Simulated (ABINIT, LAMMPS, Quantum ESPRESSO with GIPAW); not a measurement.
# Si13B2O29: from melt to NMR spectrum

Which local units give which NMR lines? A small periodic model is made and every site computed. The system is an amorphous boron-doped silica of 44 atoms, Si13B2O29.

**1. Making the glass**

A disordered network takes many picoseconds of dynamics to form, which is cheap only with a classical potential.

13 SiO2 and 1 B2O3 are placed at random in a cube, melted at 2200 K and cooled at 20 K/ps under a pair potential with partial charges, then annealed from 600 K and put through a short minimisation. The parameters are a working set for making starting structures, not a validated force field for this composition.

glass.data reads:

```
glass

44 atoms
3 atom types

0 8.7220 xlo xhi
0 8.7220 ylo yhi
0 8.7220 zlo zhi

Masses

1 28.085 # Si
2 10.810 # B
3 15.999 # O

Atoms # charge

1 1 1.8900 6.5972 5.0362 6.0574
2 1 1.8900 7.8565 3.5114 2.3851
3 1 1.8900 3.0101 8.6626 1.5478
4 1 1.8900 8.2635 5.2060 8.6225
5 1 1.8900 1.6377 6.7454 3.2934
6 1 1.8900 7.4250 2.7699 7.1415
7 1 1.8900 0.9374 3.1338 5.0224
8 1 1.8900 0.0286 1.8290 0.8832
9 1 1.8900 1.9536 6.4696 0.7571
10 1 1.8900 0.3108 5.2144 5.6025
11 1 1.8900 7.5293 8.0809 8.2701
12 1 1.8900 1.4675 7.3062 5.9001
13 1 1.8900 3.9308 2.6082 4.7409
14 2 1.4175 0.7772 4.7270 2.2050
15 2 1.4175 5.6263 4.8145 0.9073
16 3 -0.9450 3.7501 2.5994 7.1996
17 3 -0.9450 4.1600 5.0429 4.0632
18 3 -0.9450 8.1713 1.4048 3.9288
19 3 -0.9450 1.4654 0.5767 8.1864
20 3 -0.9450 5.1565 3.5715 6.5487
21 3 -0.9450 7.2149 5.6625 2.3628
22 3 -0.9450 4.7099 7.8714 3.7938
23 3 -0.9450 5.8419 7.5621 0.8971
24 3 -0.9450 0.2926 0.0305 0.7091
[... 17 lines left out ...]
42 3 -0.9450 4.2438 4.5861 2.1835
43 3 -0.9450 8.4423 8.4574 6.4654
44 3 -0.9450 0.0721 7.1470 2.3634
```

in.glass reads:

```
units metal
atom_style charge
boundary p p p
read_data glass.data
pair_style hybrid/overlay coul/dsf 0.25 8.0 buck 7.0 pedone 4.0
pair_coeff * * coul/dsf
pair_coeff 1 1 pedone 0.0 1.0 1.0 20.0 # short-range wall
pair_coeff 1 2 buck 337.7 0.29 0.0 # Si-B
pair_coeff 1 2 pedone 0.0 1.0 1.0 20.0 # short-range wall
pair_coeff 1 3 buck 50306.1 0.161 46.2978 # Si-O
pair_coeff 1 3 pedone 0.0 1.0 1.0 0.3 # short-range wall
pair_coeff 2 2 buck 484.4 0.35 0.0 # B-B
pair_coeff 2 2 pedone 0.0 1.0 1.0 20.0 # short-range wall
pair_coeff 2 3 buck 206941.81 0.124 35.0018 # B-O
pair_coeff 2 3 pedone 0.0 1.0 1.0 0.3 # short-range wall
pair_coeff 3 3 buck 9022.79 0.265 85.0921 # O-O
pair_coeff 3 3 pedone 0.0 1.0 1.0 30.0 # short-range wall
neigh_modify every 1 delay 0 check yes one 4000
minimize 1e-6 1e-6 300 3000
reset_timestep 0
timestep 0.001
velocity all create 2200 5355 mom yes rot yes
thermo_style custom step temp pe press vol density
thermo 5000
fix 1 all nvt temp 2200 2200 0.1
run 20000
unfix 1
timestep 0.002
thermo 3958
dump 1 all custom 9500 quench.dump id type xs ys zs
dump_modify 1 sort id
fix 2 all nvt temp 2200 300 0.1
run 47500
unfix 2
undump 1
thermo 2500
fix 3 all nvt temp 600 300 0.1
run 15000
unfix 3

minimize 1e-10 1e-8 2000 20000
write_dump all custom final.dump id type xs ys zs modify sort id
```

Command:

```sh
$ lmp -in in.glass -log none -nocite
```

The program printed:

```text
LAMMPS
  orthogonal box = (0 0 0) to (8.722 8.722 8.722)
  44 atoms
   Step          Temp          E_pair         E_mol          TotEng         Press
         0   0             -114.43997      0             -114.43997      563773.41
       187   0             -523.36585      0             -523.36585     -60395.612
187 steps with 44 atoms
Minimization stats:
  Stopping criterion = energy tolerance
  Energy initial, next-to-last, final =
     -114.439974043984  -523.365541399093  -523.365846895482
   Step          Temp          PotEng         Press          Volume        Density
         0   2200          -523.36585     -40711.01       663.51118      2.1289978
      5000   2282.3008     -514.23367      16109.04       663.51118      2.1289978
     10000   2083.0192     -515.2721      -905.08582      663.51118      2.1289978
     15000   2275.82       -512.9152      -2209.2139      663.51118      2.1289978
     20000   2231.2448     -514.66799     -18120.261      663.51118      2.1289978
20000 steps with 44 atoms
   Step          Temp          PotEng         Press          Volume        Density
     20000   2231.2448     -514.66799     -18120.261      663.51118      2.1289978
     23748   1796.2145     -514.65013     -17339.162      663.51118      2.1289978
     27706   1682.7615     -517.62324      12551.233      663.51118      2.1289978
     31664   1630.2766     -519.73807     -57689.876      663.51118      2.1289978
     35622   1927.7059     -518.82846      14312.424      663.51118      2.1289978
     39580   1436.5617     -521.28509     -2356.3844      663.51118      2.1289978
     43538   1496.6158     -520.99496     -28654.767      663.51118      2.1289978
     47496   1042.1281     -523.8254      -55324.499      663.51118      2.1289978
     51454   876.73999     -523.73117     -8707.8845      663.51118      2.1289978
     55412   654.20898     -524.53433     -36078.397      663.51118      2.1289978
     59370   647.86596     -525.56024     -29899.787      663.51118      2.1289978
     63328   499.96451     -526.67818     -43046.182      663.51118      2.1289978
     67286   371.18456     -527.41145     -10873.524      663.51118      2.1289978
     67500   370.04414     -528.00556     -41053.476      663.51118      2.1289978
47500 steps with 44 atoms
   Step          Temp          PotEng         Press          Volume        Density
     67500   370.04414     -528.00556     -41053.476      663.51118      2.1289978
     70000   430.75761     -526.08621     -24468.146      663.51118      2.1289978
     72500   492.67972     -527.00896     -30954.763      663.51118      2.1289978
     75000   378.78674     -526.53674     -45831.32       663.51118      2.1289978
     77500   426.49528     -527.3622      -26470.1        663.51118      2.1289978
     80000   356.90178     -527.5706      -18047.872      663.51118      2.1289978
     82500   254.59747     -527.61374     -28983.754      663.51118      2.1289978
15000 steps with 44 atoms
   Step          Temp          PotEng         Press          Volume        Density
     82500   254.59747     -527.61374     -28983.754      663.51118      2.1289978
     82528   254.59747     -529.3888      -31266.58       663.51118      2.1289978
28 steps with 44 atoms
Minimization stats:
  Stopping criterion = linesearch alpha is zero
  Energy initial, next-to-last, final =
     -527.613739571646   -529.38879744818   -529.38879744818
```

**2. Relaxation by DFT**

NMR parameters follow bond lengths and angles closely, so the start is relaxed by DFT first. Cell and atoms are free.

This step: DFT, PBE, plane-wave PAW (pslibrary 1.0.0 recipes), relaxation (Quantum ESPRESSO with GIPAW 8.0dev (patched build)).

relax.in reads:

```
&control
  calculation = 'vc-relax'
  prefix = 'x'
  outdir = './tmp/'
  pseudo_dir = './'
  nstep = 90
  forc_conv_thr = 0.00233372
  etot_conv_thr = 2.0d-04
/
&system
  ibrav = 0
  nat = 44
  ntyp = 3
  ecutwfc = 50
  ecutrho = 330
  nbnd = 122
  nosym = .true.
/
&electrons
  conv_thr = 1.0d-06
  mixing_beta = 0.6
  electron_maxstep = 100
/
&ions
/
&cell
  press_conv_thr = 3
/
ATOMIC_SPECIES
  Si 28.085 Si.pbe-n-kjpaw_psl.1.0.0-gipaw.UPF
  B 10.810 B.pbe-n-kjpaw_psl.1.0.0-gipaw.UPF
  O 15.999 O.pbe-n-kjpaw_psl.1.0.0-gipaw.UPF
CELL_PARAMETERS angstrom
  8.72200000 0.00000000 0.00000000
  0.00000000 8.72200000 0.00000000
  0.00000000 0.00000000 8.72200000
ATOMIC_POSITIONS crystal
  Si 0.63200300 0.50164400 0.52098500
  Si 0.61127500 0.27083500 0.22818000
  Si 0.29797300 0.07400900 0.32373800
  Si 0.00405000 0.50323400 0.99374100
  Si 0.39970800 0.72568800 0.37434000
  Si 0.80259000 0.29475900 0.76429700
  Si 0.09941200 0.30919700 0.54508400
  Si 0.81106200 0.05646500 0.01023500
  Si 0.60413900 0.79056200 0.08259500
  Si 0.95850900 0.66409100 0.52536400
  Si 0.04722900 0.83965000 0.83940500
  Si 0.31850400 0.00038000 0.98086600
  Si 0.30014600 0.33945300 0.84173000
  B 0.09603300 0.63040100 0.27099600
  B 0.54584300 0.49320300 0.97122400
  O 0.43637500 0.46409000 0.85946300
  O 0.47437000 0.60563900 0.50115200
  O 0.94638500 0.25295000 0.64648300
  O 0.86899400 0.41175000 0.89899200
  O 0.67267600 0.38551000 0.66500100
  O 0.02082500 0.52260700 0.17997100
  O 0.34248900 0.90591100 0.40542700
  O 0.75918600 0.88985100 0.07905600
  O 0.96656900 0.99360700 0.91660900
  O 0.24136600 0.32101000 0.66666400
  O 0.05008800 0.49377000 0.51646000
  O 0.00983200 0.73281700 0.35889900
  O 0.54021700 0.74294200 0.25062900
  O 0.75611600 0.17109400 0.15470500
  O 0.47917100 0.91274100 0.01536800
  O 0.64949800 0.38703700 0.37119400
  O 0.23757900 0.02362300 0.15065300
  O 0.17406600 0.18999200 0.41348000
  O 0.77714400 0.62216300 0.52799800
  O 0.46267900 0.16459900 0.28360000
  O 0.34224700 0.17031100 0.90862900
  O 0.73484100 0.14909100 0.86184400
  O 0.00597400 0.78084300 0.66434400
  O 0.15691400 0.40909500 0.94014700
  O 0.01356100 0.68197800 0.93624900
  O 0.61718300 0.63501400 0.98167600
  O 0.56108200 0.38494000 0.08766300
  O 0.22647200 0.88726300 0.86366200
  O 0.25538100 0.64126600 0.28432700
K_POINTS gamma
```

Command:

```sh
$ mpirun -np 8 pw.x -in relax.in > relax.out
```

The program printed:

```text
gamma-point specific algorithms are used

     bravais-lattice index     =            0
     lattice parameter (alat)  =      16.4822  a.u.
     unit-cell volume          =    4477.5954 (a.u.)^3
     number of atoms/cell      =           44
     number of atomic types    =            3
     number of electrons       =       232.00
     number of Kohn-Sham states=          122
     kinetic-energy cutoff     =      50.0000  Ry
     charge density cutoff     =     330.0000  Ry
     scf convergence threshold =      1.0E-06
     mixing beta               =       0.6000
     number of iterations used =            8  plain     mixing
     energy convergence thresh.=      2.0E-04
     force convergence thresh. =      2.3E-03
     press convergence thresh. =      3.0E+00
     Exchange-correlation= SLA-PW-PBX-PBC
                           (   1   4   3   4   0   0   0)
     nstep                     =           90

     celldm(1)=  16.482191  celldm(2)=   0.000000  celldm(3)=   0.000000
     celldm(4)=   0.000000  celldm(5)=   0.000000  celldm(6)=   0.000000

     crystal axes: (cart. coord. in units of alat)
               a(1) = (   1.000000   0.000000   0.000000 )
               a(2) = (   0.000000   1.000000   0.000000 )
               a(3) = (   0.000000   0.000000   1.000000 )

     reciprocal axes: (cart. coord. in units 2 pi/alat)
               b(1) = (  1.000000  0.000000  0.000000 )
               b(2) = (  0.000000  1.000000  0.000000 )
               b(3) = (  0.000000  0.000000  1.000000 )
[...]
atomic species   valence    mass     pseudopotential
     Si                4.00    28.08500     Si( 1.00)
     B                 3.00    10.81000     B ( 1.00)
     O                 6.00    15.99900     O ( 1.00)

     No symmetry found

   Cartesian axes

     site n.     atom                  positions (alat units)
         1        Si     tau(   1) = (   0.6320030   0.5016440   0.5209850  )
         2        Si     tau(   2) = (   0.6112750   0.2708350   0.2281800  )
         3        Si     tau(   3) = (   0.2979730   0.0740090   0.3237380  )
         4        Si     tau(   4) = (   0.0040500   0.5032340   0.9937410  )
         5        Si     tau(   5) = (   0.3997080   0.7256880   0.3743400  )
         6        Si     tau(   6) = (   0.8025900   0.2947590   0.7642970  )
[...]
11        Si     tau(  11) = (   0.0472290   0.8396500   0.8394050  )
        12        Si     tau(  12) = (   0.3185040   0.0003800   0.9808660  )
        13        Si     tau(  13) = (   0.3001460   0.3394530   0.8417300  )
        14        B      tau(  14) = (   0.0960330   0.6304010   0.2709960  )
        15        B      tau(  15) = (   0.5458430   0.4932030   0.9712240  )
        16        O      tau(  16) = (   0.4363750   0.4640900   0.8594630  )
        17        O      tau(  17) = (   0.4743700   0.6056390   0.5011520  )
        18        O      tau(  18) = (   0.9463850   0.2529500   0.6464830  )
        19        O      tau(  19) = (   0.8689940   0.4117500   0.8989920  )
        20        O      tau(  20) = (   0.6726760   0.3855100   0.6650010  )
        21        O      tau(  21) = (   0.0208250   0.5226070   0.1799710  )
[...]
42        O      tau(  42) = (   0.5610820   0.3849400   0.0876630  )
        43        O      tau(  43) = (   0.2264720   0.8872630   0.8636620  )
        44        O      tau(  44) = (   0.2553810   0.6412660   0.2843270  )

     number of k points=     1
                       cart. coord. in units 2pi/alat
[...]
Dense  grid:   226708 G-vectors     FFT dimensions: (  96,  96,  96)

     Smooth grid:   106792 G-vectors     FFT dimensions: (  75,  75,  75)

     Check: negative core charge=   -0.000003

     Initial potential from superposition of free atoms

     starting charge     231.9921, renormalised to     232.0000
     Starting wfcs are  176 randomized atomic wfcs

     Self-consistent Calculation
[...]
negative rho (up, down):  5.691E-05 0.000E+00
[...]
negative rho (up, down):  8.426E-05 0.000E+00
[...]
negative rho (up, down):  1.055E-04 0.000E+00
[...]
negative rho (up, down):  1.058E-04 0.000E+00
[...]
c_bands:  3 eigenvalues not converged
[...]
negative rho (up, down):  1.061E-04 0.000E+00
[...]
negative rho (up, down):  1.110E-04 0.000E+00
[...]
[... 485 further iterations ...]
[...]
negative rho (up, down):  1.277E-04 0.000E+00

     End of self-consistent calculation
     [one-electron energies left out]

     highest occupied, lowest unoccupied level (ev):     1.1027    6.6208
[...]
total all-electron energy =    -12009.623739 Ry
[...]
The total energy is the sum of the following terms:
[...]
one-center paw contrib.   =    -750.38405602 Ry

     convergence has been achieved in  20 iterations

     negative rho (up, down):  1.277E-04 0.000E+00

     Forces acting on atoms (cartesian axes, Ry/au):
[...]
Total force =     0.010562     Total SCF correction =     0.000101

     Computing stress (Cartesian axis) and pressure

     negative rho (up, down):  1.277E-04 0.000E+00
          total   stress  (Ry/bohr**3)                   (kbar)     P=        2.12
   0.00001372   0.00000275  -0.00000304            2.02        0.40       -0.45
   0.00000275   0.00001991  -0.00000092            0.40        2.93       -0.14
  -0.00000304  -0.00000092   0.00000952           -0.45       -0.14        1.40

     Rough estimate of the error that the scf leaves in this stress (largest component):     0.01 kbar

     XML data file, charge density, pseudopotentials, collected wavefunctions

   JOB DONE.
```

The job ended after 58 min (8 MPI ranks of Arm Neoverse N1, shared host; peak memory 1.6 GiB).

Step by step (22 of 52):

```
step  energy less that of the first step (eV)  largest force (eV/Å)  volume (Å³)
   1                                   0.0000                2.0354       663.51
   3                                  -1.4388                0.9574       637.43
   6                                  -2.0111                0.4649       632.43
   8                                  -2.1499                0.4416       630.12
  11                                  -2.3273                0.3684       624.63
  13                                  -2.4269                0.3755       625.49
  16                                  -2.5344                0.2309       626.37
  18                                  -2.5838                0.2324       626.95
  20                                  -2.6323                0.2676       628.67
  23                                  -2.7359                0.4270       631.77
  25                                  -2.8150                0.3603       630.94
  28                                  -2.9698                0.3626       627.21
  30                                  -3.0911                0.4911       624.46
  33                                  -3.2633                0.3128       621.31
  35                                  -3.3356                0.3365       619.11
  37                                  -3.4026                0.3410       620.91
  40                                  -3.4889                0.2243       623.00
  42                                  -3.5229                0.1972       622.33
  45                                  -3.5539                0.1505       625.37
  47                                  -3.5674                0.1484       626.40
  50                                  -3.5833                0.0820       627.65
  52                                  -3.5512                0.0743       628.39
```

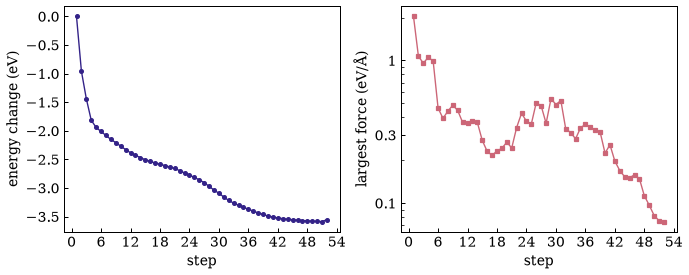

Energy and largest force along the relaxation.

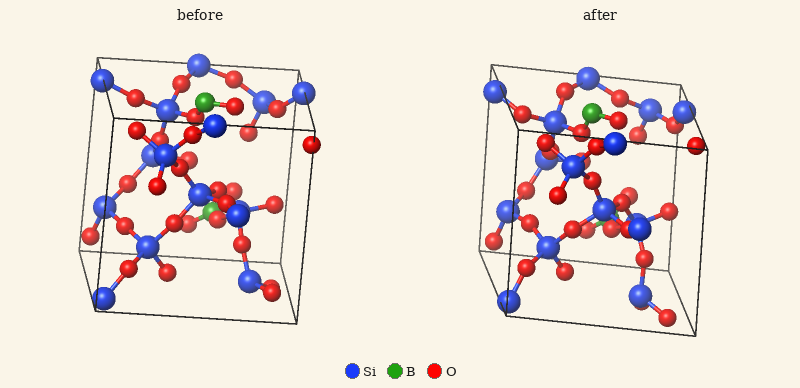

The structure before and after the relaxation, drawn at the same scale. Bonds to atoms that aren't drawn are left out.

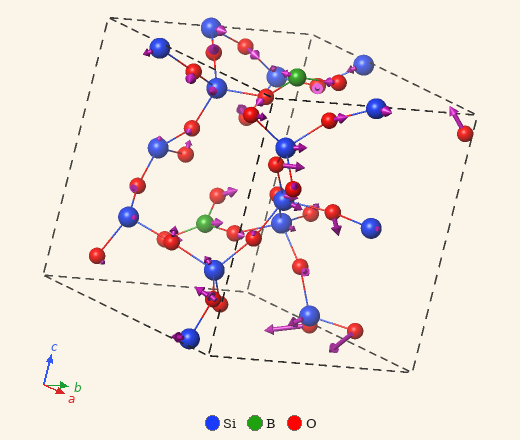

Displacements in the relaxation, scaled, measured against the changing cell; the longest in the cell stands for 1.36 Å. Bonds to atoms that aren't drawn are left out. Some periodic images of atoms are drawn too.

```
     cell as run  before  after  change
           a (Å)   8.722  9.197  +5.4 %
           b (Å)   8.722  8.206  -5.9 %
           c (Å)   8.722  8.382  -3.9 %
           α (°)   90.00  93.25  +3.6 %
           β (°)   90.00  90.52  +0.6 %
           γ (°)   90.00  84.22  -6.4 %
volume (Å³/atom)   15.08  14.28  -5.3 %
```

The atoms that moved most (Å, as changes of fractional coordinates times the final cell):

```
atom      dx      dy      dz  length
 O23  -0.979   0.089  -0.944   1.363
 O30  -0.839  -0.910  -0.484   1.329
 O24  -0.450  -0.391   0.622   0.861
 O43  -0.603   0.551  -0.257   0.856
 O20   0.515   0.554   0.106   0.764
 O40   0.698  -0.050  -0.116   0.709
 Si9  -0.472  -0.176  -0.392   0.638
 O34   0.153   0.243  -0.557   0.626
```

The last row is the closing SCF, with the plane waves laid anew for the final cell, so its energy isn't on the footing of the rows before.

**3. Electric field gradients**

Nuclei with spin above ½ feel the field gradient, which sets the width and offset of their lines. It is a ground-state property, so one SCF run gives it.

This step: DFT, PBE, plane-wave PAW (JTH 2.0), scalar-relativistic, field gradients, on the relaxed atoms.

run.abi reads:

```
acell 3*1.0 Angstrom
rprim
  9.18677627 0.43407578 -0.03862330
  0.43892756 8.19109923 -0.23837494
  -0.03040709 -0.23102665 8.37866879
natom 44
ntypat 3
znucl 14 5 8
typat 1 1 1 1 1 1 1 1 1 1 1 1 1 2 2 3 3 3 3 3 3 3 3 3 3 3 3 3 3 3 3 3 3 3 3 3 3 3 3 3 3 3 3 3
xred
  0.66802777 0.53163122 0.51245227
  0.58053217 0.26554532 0.24968759
[... 36 atom lines left out ...]
  0.19757148 0.36359136 0.96526877
  0.09000890 0.67143819 0.92250475
  0.61699519 0.58481082 0.97930159
  0.51033380 0.37322558 0.10684487
  0.15739595 0.95740502 0.83464856
  0.28890094 0.63967421 0.28888521
pseudos "Si_PBE_JTH.xml, B_PBE_JTH.xml, O_PBE_JTH.xml"
ecut 20
pawecutdg 40
pawovlp -1
kptopt 2
ngkpt 2 2 2
nshiftk 1
shiftk 0.5 0.5 0.5
nsym 1
chkprim 0
nband 116
occopt 1
nstep 60
tolvrs 1d-12
optforces 0
optstress 0
prtwf 0
prtden 0
prteig 0
prtebands 0
prtgsr 0
nucefg 2
quadmom 0.0 0.04059 -0.02558
```

Command:

```sh
$ mpirun -np 4 abinit run.abi > log
```

The program printed:

```text
[... echo of the input and SCF cycles left out ...]
Electric Field Gradient Calculation
[...]
atom :    1   typat :    1
[...]
Nuclear quad. mom. (barns) :    0.0000   Cq (MHz) :    0.0000   eta :    0.0000
[...]
atom :    2   typat :    1
[...]
Nuclear quad. mom. (barns) :    0.0000   Cq (MHz) :    0.0000   eta :    0.0000
[...]
atom :    3   typat :    1
[...]
Nuclear quad. mom. (barns) :    0.0000   Cq (MHz) :    0.0000   eta :    0.0000
[...]
atom :    4   typat :    1
[...]
Nuclear quad. mom. (barns) :    0.0000   Cq (MHz) :    0.0000   eta :    0.0000
[...]
atom :    5   typat :    1
[...]
Nuclear quad. mom. (barns) :    0.0000   Cq (MHz) :    0.0000   eta :    0.0000
[...]
atom :    6   typat :    1
[...]
Nuclear quad. mom. (barns) :    0.0000   Cq (MHz) :    0.0000   eta :    0.0000
[...]
atom :    7   typat :    1
[...]
Nuclear quad. mom. (barns) :    0.0000   Cq (MHz) :    0.0000   eta :    0.0000
[...]
atom :    8   typat :    1
[...]
Nuclear quad. mom. (barns) :    0.0000   Cq (MHz) :    0.0000   eta :    0.0000
[...]
atom :    9   typat :    1
[...]
Nuclear quad. mom. (barns) :    0.0000   Cq (MHz) :    0.0000   eta :    0.0000
[...]
atom :   10   typat :    1
[...]
Nuclear quad. mom. (barns) :    0.0000   Cq (MHz) :    0.0000   eta :    0.0000
[...]
atom :   40   typat :    3
[...]
Nuclear quad. mom. (barns) :   -0.0256   Cq (MHz) :   -5.1777   eta :    0.2268
[...]
atom :   41   typat :    3
[...]
Nuclear quad. mom. (barns) :   -0.0256   Cq (MHz) :    5.3786   eta :    0.9038
[...]
atom :   42   typat :    3
[...]
Nuclear quad. mom. (barns) :   -0.0256   Cq (MHz) :   -5.5589   eta :    0.5383
[...]
atom :   43   typat :    3
[...]
Nuclear quad. mom. (barns) :   -0.0256   Cq (MHz) :   -4.6573   eta :    0.5807
[...]
atom :   44   typat :    3
[...]
Nuclear quad. mom. (barns) :   -0.0256   Cq (MHz) :   -5.5898   eta :    0.3547
[...]
```

The largest coupling is 6.4 MHz, on O20 (bridging Si-O-Si).

(Part 1 of 3 ends here.)

[Banner, clock, file and message-heading lines were taken out of the pw.x and gipaw.x logs.]

[Logs are printed without paths, hosts, clocks, repeated set-up lines and the standing remarks that a program may print on its own settings, such as how far it seeks lower states.]

[Hosts, paths, dates, database ids (printed as entryN), source tags and the programs' standing remarks are cut or masked in the printed files.]

[Where a shifted k mesh is named, it is that of the shielding runs; field gradients and relaxations by the unnamed code can have run on the unshifted mesh.]
